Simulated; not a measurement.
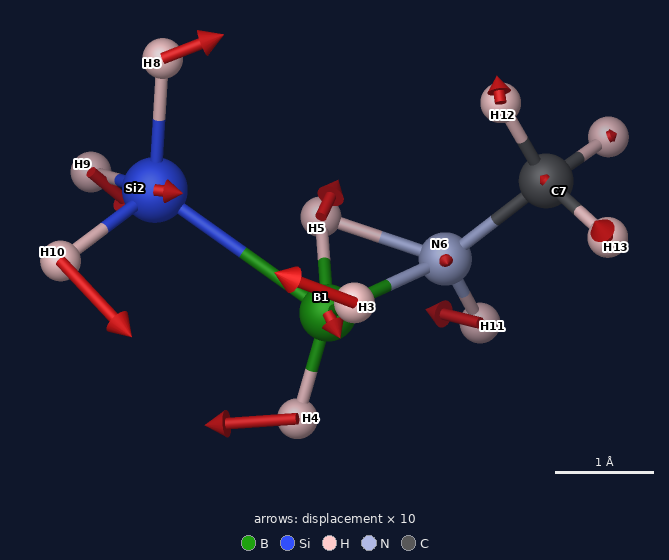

A constrained relaxation of CH$_{10}$BNSi. The starting structure is drawn; red arrows show the displacements, magnified 10 times. The two geometries are superimposed by the best rigid fit.

Style: ball-and-stick. Shown face on.

The reaction that was planned forms B1–N6, Si2–H5 and breaks B1–Si2, H5–N6 (atoms numbered from 1 in input order).

These are results of an electronic-structure code, RKS PBE0-D4/def2-SVP, not measurements. Settings: held fixed: the distance between atoms 1 (B) and 6 (N), the distance between atoms 2 (Si) and 5 (H), the distance between atoms 1 (B) and 2 (Si), the distance between atoms 5 (H) and 6 (N), counting from 1; force threshold 0.04 eV/Å; at most 150 steps.

What happened in the run?

Answer. Over 3 accepted moves (4 points after the start) the energy falls by 3.72 kcal/mol. Largest force component left free by the constraints: 0.78 eV/Å at the start, 0.025 eV/Å at the end. The line search rejected the trial step at point 3 of the run, counted from 0. An H atom moves most after the best rigid fit: 0.12 Å. Largest moves by element: H 0.12 Å, B 0.03 Å, Si 0.03 Å, N 0.01 Å, C 0.01 Å. Near-neighbour distances that change, for instance: B–H 1.339 → 1.416 Å, H–Si 1.462 → 1.495 Å, B–H 1.184 → 1.214 Å, C–H 1.091 → 1.102 Å. Among the angles between lasting bonds that change: Si–B–H 103.9° → 98.4°, Si–B–H 106.3° → 101.6°, B–Si–H 100.9° → 96.8°.

Run time: the PBE0-D4/def2-SVP run behind this (14 atoms in its input) needed 10 s on 4 threads of Arm Neoverse V1. Launch command: `dft run in.yaml --threads 4 --pin off --events-out ev --progress --plain --max-ram 9574MiB`. The host was shared, so the time is rough. The program was a development build.
